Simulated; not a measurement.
## Molecular dynamics of Si16O (part 1 of 5)

- system: Si16O (defect cell, 17 atoms in the cell)
- method: DFT LDA, scalar-relativistic, plane waves, PAW, PAW set soft_1, spin-polarised

It belongs to a series of runs on one base structure; here: dynamics from the start. Figures and captions count atoms from 1; the log counts them from 0 in places.

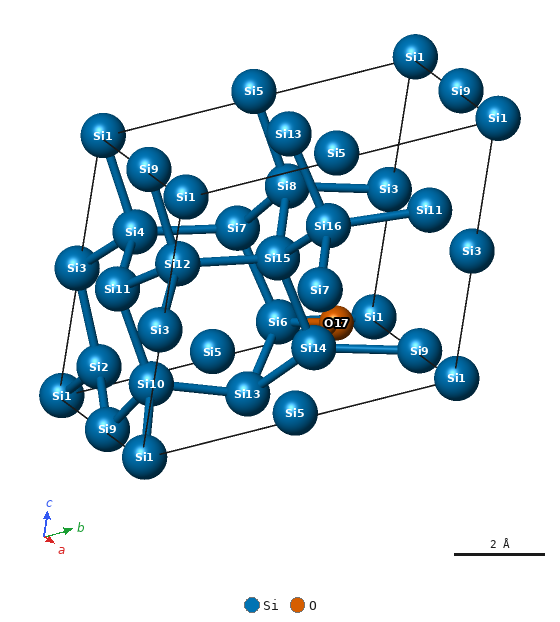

The starting structure (ball-and-stick view of the cell of the calculation, seen slightly off an axis; atoms are numbered from 1 in the order of the input). An atom can appear more than once, as a periodic image.

The input:
```yaml
accuracy: low
crystal:
  lattice:
    - [0.0, 5.43, 5.43]
    - [5.43, 0.0, 5.43]
    - [5.43, 5.43, 0.0]
  atoms:
    - { symbol: Si, position: [-0.03210187, 0.01894387, -0.00616696] }
    - { symbol: Si, position: [0.14813674, 0.07190681, 0.13121942] }
    - { symbol: Si, position: [0.00403529, -0.00887613, 0.50049524] }
    - { symbol: Si, position: [0.11391585, 0.13122761, 0.62381644] }
    - { symbol: Si, position: [-0.0067242, 0.49065834, 0.0263802] }
    - { symbol: Si, position: [0.14718605, 0.64740679, 0.12959527] }
    - { symbol: Si, position: [0.00441686, 0.50464162, 0.49917357] }
    - { symbol: Si, position: [0.11510017, 0.61510654, 0.65382484] }
    - { symbol: Si, position: [0.51957492, 0.0188803, -0.00598376] }
    - { symbol: Si, position: [0.61239301, 0.1122671, 0.1632344] }
    - { symbol: Si, position: [0.48785085, -0.01263381, 0.53669286] }
    - { symbol: Si, position: [0.63085585, 0.13097461, 0.62400563] }
    - { symbol: Si, position: [0.51858643, 0.46803003, -0.00543521] }
    - { symbol: Si, position: [0.57274655, 0.64771023, 0.13085696] }
    - { symbol: Si, position: [0.49096558, 0.50424666, 0.5002092] }
    - { symbol: Si, position: [0.63109516, 0.61339613, 0.62427022] }
    - { symbol: O, position: [0.29448786, 0.79592641, 0.11478897] }
magnetization:
  spin_polarized: true
basis:
  ecutwfc: 420.0
kpoints:
  mp_grid: { grid: [2, 2, 2] }
hamiltonian:
  xc: lda
  pseudopotentials: { kind: paw, paw: { folder: soft_1 } }
scf:
  occupations: { method: fermi_dirac, width: 0.02 }
  lower_state_search: "off"
md:
  timestep: 1
  n_steps: 130
  ensemble: nve
  temperature: 1800.0
  initial_velocities: maxwell_boltzmann
  seed: 84901
```

Hardware: 1 thread of Arm Neoverse V2, 24 GiB of memory available, shared host.

Launched with:
```bash
dft run input.yaml --threads 1 --pin off --max-ram 3072MiB --backend cpu --events-out ev --progress --plain --runs-dir out
```

What the program printed:
```
Warning: md: disabling space-group detection — thermal motion breaks the input geometry's symmetry, so no spatial operation reduces the k-mesh or symmetrises the density; time reversal is kept, so that k and −k are solved as one point where they differ and the mesh holds both, and exact exchange and, on two spinor components, a DFT+U term hold to it where the run has them: on two components no moment then forms, and a state that bears one, which a typed moment (crystal.atoms[].spin; refused beside efield: under a hybrid functional) reaches, can lie lower, under hf by electronvolts; crystal.symmetry.detect: false (a key that needs symmetry detection or time reversal refuses this as the deck is read) with time_reversal: false beside it drops time reversal too
Warning: [file] the record states the generating functional pbe (its physics header spells it `PBE`), which answers neither for hamiltonian.xc's functional nor for the lda family's — results may be inconsistent (PPs are generated against a specific XC)
Warning: [file] the record states the generating functional pbe (its physics header spells it `PBE`), which answers neither for hamiltonian.xc's functional nor for the lda family's — results may be inconsistent (PPs are generated against a specific XC)
Engine: dft, aarch64-unknown-linux-gnu
Pseudopotentials: kind: paw
Pseudopotential: Si, paw, valence charge 4, recommended cutoff 420 eV (normal), [file]
Pseudopotential: O, paw, valence charge 6, recommended cutoff 420 eV (normal), [file]
Functional definition: SPW92
  exchange = slater_x
  correlation = pw_c
Crystal: 17 atoms, lattice volume = 320.206 Å³
Basis set: ecut = 420 eV, 6231 PW (Γ)
Bands: 52, of which v1, the nominal top of the filled ones, is band 35 counted from 1 (34 counted from 0)
Symmetry: 1 space group operations
k-points: 8
Non-local potential: Si, projectors of the file, l = 0: 2, l = 1: 2, l = 2: 1
Non-local potential: O, projectors of the file, l = 0: 2, l = 1: 2, l = 2: 1
PAW form: soft (Blöchl's): semilocal exchange-correlation on the pseudo side does not see the compensation charge
PAW frozen core: Si, regenerated for the run's functional, and the local potential with it (the file was generated under x = pbe(κ = 0.804, μ = 0.2195149727645171), c = pbe(β = 0.06672455060314922))
PAW frozen core: O, regenerated for the run's functional, and the local potential with it (the file was generated under x = pbe(κ = 0.804, μ = 0.2195149727645171), c = pbe(β = 0.06672455060314922))
PAW one-centre angular grid: Si, 110 points (default); XC on 64 Gauss nodes
PAW one-centre angular grid: O, 110 points (default); XC on 64 Gauss nodes
Initial density: superposition of atomic densities (chi_scale 0.1, normalization cell, long waves kept (reshape's long-wave potential 0.48 eV rms))
Initial wavefunctions: pseudopotential atomic-orbital guess
Functional: x = slater, c = lda
SCF iter   1: F=—  HF=-10297.515251 eV  |F-HF|=—  |Δ(HF+E_count)|=         —  Δρ=4.42e-2 (↑4.42e-2 ↓4.42e-2)  dr2=4.28e1  dr2_m=0.00e0  M=0.000 μB ∫|m|=0.000 μB  β_m=0.30  ethr=3.10e-3  ⟨swp⟩=9.9  Hψ=2465  notcnv=0  defer=10
preconditioner: auto → Resta (q_TF=auto, 2.118 Å⁻¹)  ε∞=5.5  [insulator: Δε(μ)=0.259 eV  Ē_g=8.170 eV  σ=0.020 eV  W_gap=1.00  n_scr=58 (ndim 8)  ℏωp=17.4 eV  f_vac=0.000  D(μ)=0.05/eV (n_scr^D=0)  ε∞_Penn≈5.5]
spin=Collinear: Resta preconditioning applied to the charge; magnetization (m = ρ↑ − ρ↓) channel mixes plain (no charge-response kernel on spin).
SCF iter   2: F=—  HF=-10291.939133 eV  |F-HF|=—  |Δ(HF+E_count)|=    5.58e0  Δρ=2.02e-2 (↑2.02e-2 ↓2.02e-2)  dr2=5.57e0  dr2_m=0.00e0  M=0.000 μB ∫|m|=0.000 μB  β_m=0.32  ethr=3.10e-3  ⟨swp⟩=4.8  Hψ=1330  notcnv=0  defer=70
SCF iter   3: F=—  HF=-10291.037572 eV  |F-HF|=—  |Δ(HF+E_count)|=   9.02e-1  Δρ=1.30e-2 (↑1.30e-2 ↓1.30e-2)  dr2=2.58e0  dr2_m=0.00e0  M=0.000 μB ∫|m|=0.000 μB  β_m=0.58  ethr=3.10e-3  ⟨swp⟩=2.9  Hψ=795  notcnv=0  defer=70
SCF iter   4: F=—  HF=-10281.188214 eV  |F-HF|=—  |Δ(HF+E_count)|=    9.85e0  Δρ=1.94e-2 (↑1.64e-2 ↓1.94e-2)  dr2=9.18e-1  dr2_m=8.61e-1  M=9.040 μB ∫|m|=9.040 μB  ethr=3.10e-3  ⟨swp⟩=3.4  Hψ=664  notcnv=0  defer=70
Mixer restart at iter 4: flushing history
SCF iter   5: F=—  HF=-10289.127221 eV  |F-HF|=—  |Δ(HF+E_count)|=         —  Δρ=1.55e-2 (↑1.53e-2 ↓1.55e-2)  dr2=6.45e-2  dr2_m=6.85e-1  M=0.733 μB ∫|m|=0.784 μB  β_m=0.58  ethr=1.31e-3  ⟨swp⟩=3.8  Hψ=1279  notcnv=0  defer=128
SCF iter   6: F=—  HF=-10290.012761 eV  |F-HF|=—  |Δ(HF+E_count)|=   8.86e-1  Δρ=7.51e-3 (↑6.64e-3 ↓7.51e-3)  dr2=1.93e-2  dr2_m=1.43e-1  M=0.494 μB ∫|m|=0.533 μB  β_m=0.79  ethr=9.22e-5  ⟨swp⟩=3.2  Hψ=1697  notcnv=0  defer=116
SCF iter   7: F=—  HF=-10290.263484 eV  |F-HF|=—  |Δ(HF+E_count)|=   2.51e-1  Δρ=2.77e-3 (↑2.77e-3 ↓2.40e-3)  dr2=7.17e-2  dr2_m=4.16e-3  M=0.042 μB ∫|m|=0.097 μB  β_m=0.63  ethr=2.76e-5  ⟨swp⟩=3.4  Hψ=1650  notcnv=0  defer=120
Mixer restart at iter 7: flushing history
SCF iter   8: F=—  HF=-10290.257433 eV  |F-HF|=—  |Δ(HF+E_count)|=         —  Δρ=4.92e-4 (↑4.92e-4 ↓4.92e-4)  dr2=8.53e-3  dr2_m=0.00e0  M=0.000 μB ∫|m|=0.000 μB  β_m=0.63  ethr=2.76e-5  ⟨swp⟩=6.4  Hψ=1359  notcnv=0  defer=62
SCF iter   9: F=—  HF=-10290.255753 eV  |F-HF|=—  |Δ(HF+E_count)|=   1.68e-3  Δρ=2.98e-4 (↑2.98e-4 ↓2.98e-4)  dr2=1.16e-3  dr2_m=0.00e0  M=0.000 μB ∫|m|=0.000 μB  β_m=0.66  ethr=1.22e-5  ⟨swp⟩=2.0  Hψ=698  notcnv=0  defer=66
SCF iter  10: F=—  HF=-10290.255644 eV  |F-HF|=—  |Δ(HF+E_count)|=   1.09e-4  Δρ=2.16e-4 (↑2.16e-4 ↓2.16e-4)  dr2=6.50e-4  dr2_m=0.00e0  M=0.000 μB ∫|m|=0.000 μB  β_m=0.60  ethr=1.65e-6  ⟨swp⟩=2.0  Hψ=641  notcnv=0  defer=66
SCF iter  11: F=—  HF=-10290.255541 eV  |F-HF|=—  |Δ(HF+E_count)|=   1.03e-4  Δρ=5.07e-5 (↑5.07e-5 ↓5.07e-5)  dr2=4.15e-5  dr2_m=0.00e0  M=0.000 μB ∫|m|=0.000 μB  β_m=0.70  ethr=9.28e-7  ⟨swp⟩=2.0  Hψ=619  notcnv=0  defer=66
SCF iter  12: F=—  HF=-10290.255497 eV  |F-HF|=—  |Δ(HF+E_count)|=   4.37e-5  Δρ=1.04e-5 (↑1.04e-5 ↓1.04e-5)  dr2=1.90e-6  dr2_m=0.00e0  M=0.000 μB ∫|m|=0.000 μB  β_m=0.83  ethr=5.92e-8  ⟨swp⟩=2.9  Hψ=649  notcnv=0  defer=66
SCF iter  13: F=-10290.255497 eV  HF=-10290.255497 eV  |F-HF|=3.16e-9  |Δ(HF+E_count)|=   3.65e-7  Δρ=1.76e-6 (↑1.76e-6 ↓1.76e-6)  dr2=4.74e-8  dr2_m=0.00e0  M=0.000 μB ∫|m|=0.000 μB  ethr=1.43e-10  ⟨swp⟩=3.1  Hψ=1472  notcnv=0
SCF 1 converged in 13 iterations: F = -10290.255497 eV  dr2 = 4.74e-8
  greatest PAW one-centre occupation: 0.871 electrons in one spin orbital (limit 2), on the O atom at site 16 (counted from 0), in its partial waves of l = 0
md step     0: t =     0.00 fs  T =  1800.0 K  F+E_penalty+E_count = -10290.25549719 eV  E_kin = 3.722688 eV  conserved = -10286.53280922 eV  (13 SCF iters)
Initial density: handed on by an earlier stage of this run
Initial wavefunctions: those handed on with the density
iter 1 solved again at ethr=1.10e-5 eV; its pass at ethr=3.10e-3 eV (dr2=7.73e-3 eV) is discarded
SCF iter   1: F=—  HF=-10290.240517 eV  |F-HF|=—  |Δ(HF+E_count)|=         —  Δρ=7.25e-4 (↑7.25e-4 ↓7.25e-4)  dr2=9.91e-3  dr2_m=0.00e0  M=0.000 μB ∫|m|=0.000 μB  β_m=0.30  ethr=1.10e-5  ⟨swp⟩=7.6  Hψ=2196  notcnv=0  defer=3
preconditioner: auto → Resta (q_TF=auto, 2.118 Å⁻¹)  ε∞=5.6  [insulator: Δε(μ)=0.079 eV  Ē_g=7.944 eV  σ=0.020 eV  W_gap=0.75  n_scr=58 (ndim 8)  ℏωp=17.1 eV  f_vac=0.000  D(μ)=3.23/eV (n_scr^D=14)  ε∞_Penn≈5.6]
spin=Collinear: Resta preconditioning applied to the charge; magnetization (m = ρ↑ − ρ↓) channel mixes plain (no charge-response kernel on spin).
SCF iter   2: F=—  HF=-10290.238881 eV  |F-HF|=—  |Δ(HF+E_count)|=   1.64e-3  Δρ=4.84e-4 (↑4.84e-4 ↓4.84e-4)  dr2=3.84e-3  dr2_m=0.00e0  M=0.000 μB ∫|m|=0.000 μB  β_m=0.55  ethr=1.10e-5  ⟨swp⟩=1.5  Hψ=432  notcnv=0  defer=1
SCF iter   3: F=—  HF=-10290.237930 eV  |F-HF|=—  |Δ(HF+E_count)|=   9.51e-4  Δρ=1.36e-4 (↑1.36e-4 ↓1.36e-4)  dr2=2.10e-4  dr2_m=0.00e0  M=0.000 μB ∫|m|=0.000 μB  β_m=0.52  ethr=5.49e-6  ⟨swp⟩=2.1  Hψ=580  notcnv=0  defer=1
SCF iter   4: F=—  HF=-10290.237902 eV  |F-HF|=—  |Δ(HF+E_count)|=   2.81e-5  Δρ=5.28e-5 (↑5.28e-5 ↓5.28e-5)  dr2=3.15e-5  dr2_m=0.00e0  M=0.000 μB ∫|m|=0.000 μB  β_m=0.60  ethr=3.00e-7  ⟨swp⟩=2.0  Hψ=687  notcnv=0  defer=1
SCF iter   5: F=—  HF=-10290.237864 eV  |F-HF|=—  |Δ(HF+E_count)|=   3.76e-5  Δρ=1.57e-5 (↑1.57e-5 ↓1.57e-5)  dr2=2.79e-6  dr2_m=0.00e0  M=0.000 μB ∫|m|=0.000 μB  β_m=0.68  ethr=4.50e-8  ⟨swp⟩=2.8  Hψ=706  notcnv=0  defer=1
SCF iter   6: F=—  HF=-10290.237864 eV  |F-HF|=—  |Δ(HF+E_count)|=   2.79e-7  Δρ=3.20e-6 (↑3.20e-6 ↓3.20e-6)  dr2=1.67e-7  dr2_m=0.00e0  M=0.000 μB ∫|m|=0.000 μB  β_m=0.83  ethr=3.98e-9  ⟨swp⟩=1.1  Hψ=429  notcnv=0  defer=1
SCF iter   7: F=-10290.237864 eV  HF=-10290.237864 eV  |F-HF|=5.08e-9  |Δ(HF+E_count)|=   1.77e-9  Δρ=7.64e-7 (↑7.64e-7 ↓7.64e-7)  dr2=1.37e-8  dr2_m=0.00e0  M=0.000 μB ∫|m|=0.000 μB  ethr=1.43e-10  ⟨swp⟩=4.1  Hψ=1185  notcnv=0
SCF 2 converged in 7 iterations: F = -10290.237864 eV  dr2 = 1.37e-8
  greatest PAW one-centre occupation: 0.870 electrons in one spin orbital (limit 2), on the O atom at site 16 (counted from 0), in its partial waves of l = 0
[...]
md step     1: t =     1.00 fs  T =  1791.5 K  F+E_penalty+E_count = -10290.23786374 eV  E_kin = 3.705016 eV  conserved = -10286.53284750 eV  (7 SCF iters)
[... from here on the SCF iterations and repeated set-up lines of each step are left out, up to the last step ...]
md step     2: t =     2.00 fs  T =  1765.0 K  F+E_penalty+E_count = -10290.18320194 eV  E_kin = 3.650384 eV  conserved = -10286.53281804 eV  (7 SCF iters)
md step     3: t =     3.00 fs  T =  1721.1 K  F+E_penalty+E_count = -10290.09230098 eV  E_kin = 3.559585 eV  conserved = -10286.53271566 eV  (7 SCF iters)
md step     4: t =     4.00 fs  T =  1660.7 K  F+E_penalty+E_count = -10289.96713952 eV  E_kin = 3.434601 eV  conserved = -10286.53253892 eV  (7 SCF iters)
md step     5: t =     5.00 fs  T =  1585.3 K  F+E_penalty+E_count = -10289.81093661 eV  E_kin = 3.278647 eV  conserved = -10286.53228942 eV  (7 SCF iters)
md step     6: t =     6.00 fs  T =  1497.1 K  F+E_penalty+E_count = -10289.62815126 eV  E_kin = 3.096179 eV  conserved = -10286.53197206 eV  (7 SCF iters)
md step     7: t =     7.00 fs  T =  1398.8 K  F+E_penalty+E_count = -10289.42444256 eV  E_kin = 2.892865 eV  conserved = -10286.53157733 eV  (7 SCF iters)
md step     8: t =     8.00 fs  T =  1293.8 K  F+E_penalty+E_count = -10289.20679074 eV  E_kin = 2.675727 eV  conserved = -10286.53106402 eV  (7 SCF iters)
md step     9: t =     9.00 fs  T =  1186.2 K  F+E_penalty+E_count = -10288.98374135 eV  E_kin = 2.453271 eV  conserved = -10286.53047043 eV  (7 SCF iters)
md step    10: t =    10.00 fs  T =  1080.7 K  F+E_penalty+E_count = -10288.76490109 eV  E_kin = 2.235034 eV  conserved = -10286.52986728 eV  (7 SCF iters)
md step    11: t =    11.00 fs  T =   981.9 K  F+E_penalty+E_count = -10288.55997414 eV  E_kin = 2.030664 eV  conserved = -10286.52931032 eV  (7 SCF iters)
md step    12: t =    12.00 fs  T =   894.1 K  F+E_penalty+E_count = -10288.37789128 eV  E_kin = 1.849044 eV  conserved = -10286.52884766 eV  (7 SCF iters)
md step    13: t =    13.00 fs  T =   820.8 K  F+E_penalty+E_count = -10288.22604162 eV  E_kin = 1.697521 eV  conserved = -10286.52852105 eV  (7 SCF iters)
md step    14: t =    14.00 fs  T =   764.6 K  F+E_penalty+E_count = -10288.10962260 eV  E_kin = 1.581263 eV  conserved = -10286.52835991 eV  (7 SCF iters)
md step    15: t =    15.00 fs  T =   726.6 K  F+E_penalty+E_count = -10288.03119767 eV  E_kin = 1.502825 eV  conserved = -10286.52837275 eV  (6 SCF iters)
md step    16: t =    16.00 fs  T =   706.9 K  F+E_penalty+E_count = -10287.99056229 eV  E_kin = 1.462015 eV  conserved = -10286.52854687 eV  (7 SCF iters)
md step    17: t =    17.00 fs  T =   704.1 K  F+E_penalty+E_count = -10287.98494838 eV  E_kin = 1.456098 eV  conserved = -10286.52885039 eV  (7 SCF iters)
md step    18: t =    18.00 fs  T =   715.7 K  F+E_penalty+E_count = -10288.00951524 eV  E_kin = 1.480277 eV  conserved = -10286.52923867 eV  (7 SCF iters)
md step    19: t =    19.00 fs  T =   739.0 K  F+E_penalty+E_count = -10288.05802109 eV  E_kin = 1.528357 eV  conserved = -10286.52966430 eV  (7 SCF iters)
md step    20: t =    20.00 fs  T =   770.5 K  F+E_penalty+E_count = -10288.12355085 eV  E_kin = 1.593467 eV  conserved = -10286.53008383 eV  (7 SCF iters)
md step    21: t =    21.00 fs  T =   806.9 K  F+E_penalty+E_count = -10288.19918774 eV  E_kin = 1.668724 eV  conserved = -10286.53046326 eV  (7 SCF iters)
md step    22: t =    22.00 fs  T =   845.1 K  F+E_penalty+E_count = -10288.27855051 eV  E_kin = 1.747770 eV  conserved = -10286.53078004 eV  (7 SCF iters)
md step    23: t =    23.00 fs  T =   882.5 K  F+E_penalty+E_count = -10288.35615862 eV  E_kin = 1.825135 eV  conserved = -10286.53102369 eV  (7 SCF iters)
md step    24: t =    24.00 fs  T =   917.0 K  F+E_penalty+E_count = -10288.42762463 eV  E_kin = 1.896433 eV  conserved = -10286.53119213 eV  (7 SCF iters)
md step    25: t =    25.00 fs  T =   946.9 K  F+E_penalty+E_count = -10288.48969887 eV  E_kin = 1.958408 eV  conserved = -10286.53129132 eV  (7 SCF iters)
md step    26: t =    26.00 fs  T =   971.3 K  F+E_penalty+E_count = -10288.54020329 eV  E_kin = 2.008871 eV  conserved = -10286.53133234 eV  (7 SCF iters)
md step    27: t =    27.00 fs  T =   989.6 K  F+E_penalty+E_count = -10288.57789576 eV  E_kin = 2.046569 eV  conserved = -10286.53132709 eV  (7 SCF iters)
md step    28: t =    28.00 fs  T =  1001.4 K  F+E_penalty+E_count = -10288.60229990 eV  E_kin = 2.071012 eV  conserved = -10286.53128740 eV  (7 SCF iters)
md step    29: t =    29.00 fs  T =  1006.8 K  F+E_penalty+E_count = -10288.61352903 eV  E_kin = 2.082306 eV  conserved = -10286.53122349 eV  (7 SCF iters)
md step    30: t =    30.00 fs  T =  1006.2 K  F+E_penalty+E_count = -10288.61212387 eV  E_kin = 2.080979 eV  conserved = -10286.53114447 eV  (7 SCF iters)
md step    31: t =    31.00 fs  T =   999.9 K  F+E_penalty+E_count = -10288.59891576 eV  E_kin = 2.067859 eV  conserved = -10286.53105686 eV  (7 SCF iters)
md step    32: t =    32.00 fs  T =   988.3 K  F+E_penalty+E_count = -10288.57492098 eV  E_kin = 2.043956 eV  conserved = -10286.53096531 eV  (7 SCF iters)
md step    33: t =    33.00 fs  T =   972.1 K  F+E_penalty+E_count = -10288.54126682 eV  E_kin = 2.010394 eV  conserved = -10286.53087301 eV  (7 SCF iters)
md step    34: t =    34.00 fs  T =   951.7 K  F+E_penalty+E_count = -10288.49914652 eV  E_kin = 1.968365 eV  conserved = -10286.53078103 eV  (7 SCF iters)
md step    35: t =    35.00 fs  T =   927.9 K  F+E_penalty+E_count = -10288.44979733 eV  E_kin = 1.919109 eV  conserved = -10286.53068861 eV  (7 SCF iters)
md step    36: t =    36.00 fs  T =   901.2 K  F+E_penalty+E_count = -10288.39449361 eV  E_kin = 1.863898 eV  conserved = -10286.53059570 eV  (7 SCF iters)
```
